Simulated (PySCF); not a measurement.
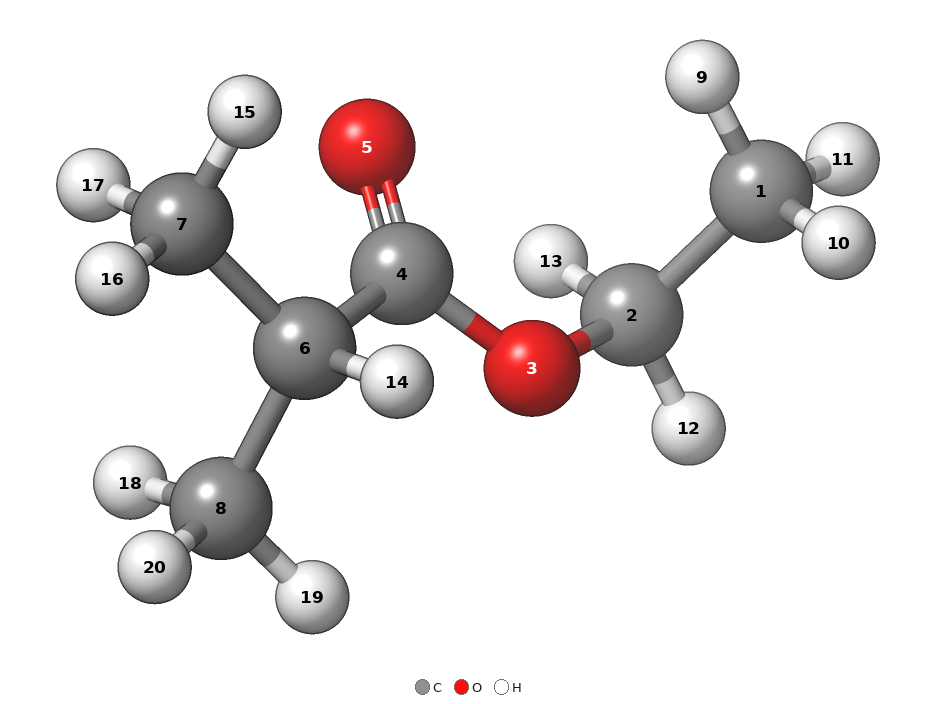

The atoms are numbered. Computed geometry: PBE0-D3(BJ)/def2-SVP optimisation. No frequency run is at hand to confirm it as a minimum.

What are the angles C2–C1–H9, C2–C1–H10, O3–C2–H12, O3–C4–C6, C4–C6–C7, C4–C6–C8, C6–C7–H15, C6–C7–H16, C6–C8–H18, C6–C8–H19, C6–C8–H20, C8–C6–H14?

```
    angle  degrees
 C2–C1–H9    110.5
C2–C1–H10    110.9
O3–C2–H12    105.0
 O3–C4–C6    111.2
 C4–C6–C7    110.8
 C4–C6–C8    109.6
C6–C7–H15    111.5
C6–C7–H16    110.5
C6–C8–H18    110.7
C6–C8–H19    111.2
C6–C8–H20    110.3
C8–C6–H14    107.7
```

Timing: the PBE0-D3(BJ)/def2-SVP geometry optimisation behind this (20 atoms in its input) took 1.7 min (wall time) on one thread (processor not recorded).
